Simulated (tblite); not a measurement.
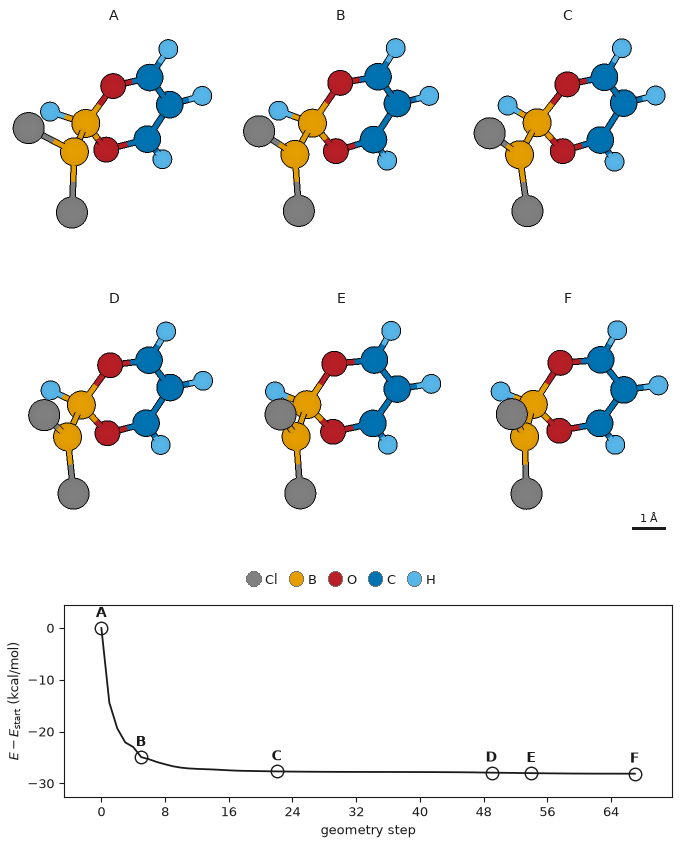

Frames of a relaxation of C$_{3}$H$_{4}$B$_{2}$Cl$_{2}$O$_{2}$, marked on the history of the run. Style: ball-and-stick. Shown from a free direction.

The calculation used GFN2-xTB geometry optimisation, gas phase (tblite 0.8.0). 

Q: What happens along the run?

A: The energy falls by 28.1 kcal/mol in 67 geometry steps. The atom that moves furthest after the best rigid fit is a Cl atom (0.94 Å). Largest moves by element: Cl 0.94 Å, H 0.47 Å, O 0.34 Å, B 0.29 Å, C 0.24 Å. Among the contacts that change: B–Cl 1.866 → 1.724 Å, C–O 1.378 → 1.260 Å, B–O 1.456 → 1.552 Å, C–C 1.319 → 1.392 Å. Among the angles between lasting bonds that change: B–B–H 104.8° → 114.8°, Cl–B–B 114.8° → 122.8°, Cl–B–B 114.3° → 122.0°. The run took 0.91 s on 1 thread of Arm Neoverse N1 (shared host). From step 0 to 5: a B atom moves most (0.23 Å), energy −24.9 kcal/mol. From step 5 to 22: an H atom moves most (0.26 Å), energy −2.76 kcal/mol. From step 22 to 49: a Cl atom moves most (0.28 Å), energy −0.24 kcal/mol. From step 49 to 54: a Cl atom moves most (0.29 Å), energy −0.09 kcal/mol. From step 54 to 67: a Cl atom moves most (0.13 Å), energy −0.10 kcal/mol.
